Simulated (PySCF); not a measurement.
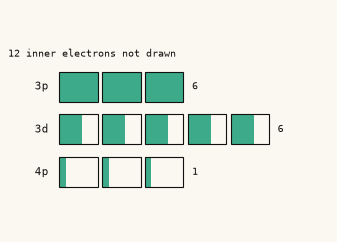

Fig. 1: The outer shells of the nominal configuration: a box for each of the 2l + 1 orbitals, shaded by the share of the shell that is filled, with the electron count at the right.

Atomic calculation for Co²⁺

System: Co²⁺, configuration 1s2 2s2 2p6 3s2 3p6 3d6 4p1, multiplicity 6.
Method: unrestricted PBE0, aug-cc-pwCVTZ-DK, spin-free X2C-1e, Gaussian nucleus (PySCF).

### The input
```python
from pyscf import gto, scf, dft, mp, cc
import basis_set_exchange as bse
mol = gto.M(atom="Co 0 0 0", charge=2, spin=5, symmetry="D2h",
            basis=gto.basis.parse(bse.get_basis("aug-cc-pwCVTZ-DK", elements=["Co"], fmt="nwchem")),
            nucmod="G")
mf = dft.UKS(mol, xc="PBE0").sfx2c1e()
mf.irrep_nelec = {'Ag': (5, 3), 'B1g': (1, 1), 'B2g': (1, 0), 'B3g': (1, 0), 'B1u': (3, 2), 'B2u': (2, 2), 'B3u': (2, 2)}
mf.kernel()
```

The script is an equivalent of what the driver set up; the driver started from orbitals of its own, so the log can be shorter than this script's would be, and it computed the properties (radii, ⟨L²⟩, response) afterwards. It held the occupations shell by shell, which the script's counts by irreducible representation don't always enforce.

Hardware: 1 CPU thread, shared host.

### Log (extracts)
```
damping factor = 0
level_shift factor = 0
DIIS = <class 'pyscf.scf.diis.CDIIS'>
diis_start_cycle = 1
diis_space = 10
diis_damp = 0
SCF conv_tol = 1e-09
SCF conv_tol_grad = None
number electrons alpha = 15  beta = 10
XC functionals = PBE0
    C. Adamo and V. Barone.,  J. Chem. Phys. 110, 6158 (1999)
    M. Ernzerhof and G. E. Scuseria.,  J. Chem. Phys. 110, 5029 (1999)
cycle= 1 E= -1391.65841272865  delta_E= -0.0119  |g|= 0.027  |ddm|= 0.538
cycle= 2 E= -1391.65851980832  delta_E= -0.000107  |g|= 0.021  |ddm|= 0.272
cycle= 3 E= -1391.65857669705  delta_E= -5.69e-05  |g|= 0.00439  |ddm|= 0.027
cycle= 4 E= -1391.65857910686  delta_E= -2.41e-06  |g|= 0.0005  |ddm|= 0.0277
cycle= 5 E= -1391.65857916569  delta_E= -5.88e-08  |g|= 2.45e-05  |ddm|= 0.00679
cycle= 6 E= -1391.65857916588  delta_E= -1.89e-10  |g|= 2.82e-06  |ddm|= 0.00019
converged SCF energy = -1391.65857916588  <S^2> = 8.7510754  2S+1 = 6.0003584
```

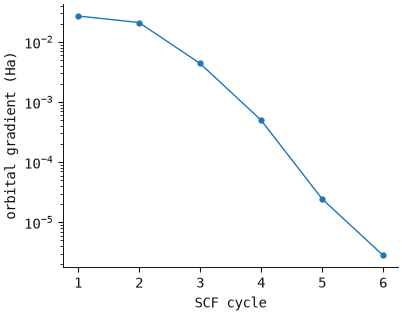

Fig. 2: Convergence: orbital gradient against the SCF cycle. The residual falls at every step. It goes from 0.027 to 2.8×10⁻⁶ in 6 steps.

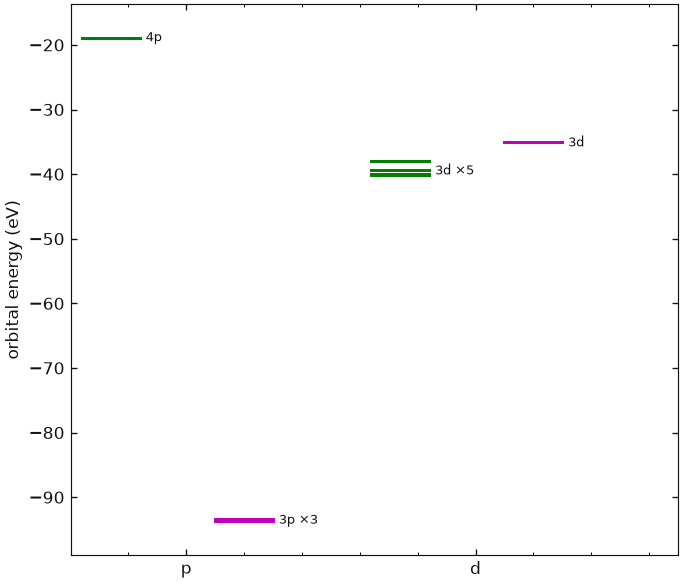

Fig. 3: Orbital energies of the mean field, from the top down to −93.7 eV, by angular momentum, α spin at the left of each column and β at the right; ×n counts the orbitals under one label. Empty levels that the record names by l alone aren't drawn. The highest filled orbital is 4p α at −18.9 eV, the lowest empty one d β at −28.5 eV.

### Key numbers

- outcome: converged
- total energy: −1391.6586 hartree
- ⟨S²⟩: 8.751
- ⟨L²⟩: 8.01
- SCF iterations: 6
- CPU time: 3.1 s (integrals apart)

### Notes

The driver held the occupations shell by shell, and empty s levels lie below the filled 4p. This is not the ground configuration of the species. ⟨L²⟩ departs from that of the intended term, so the determinant mixes terms.
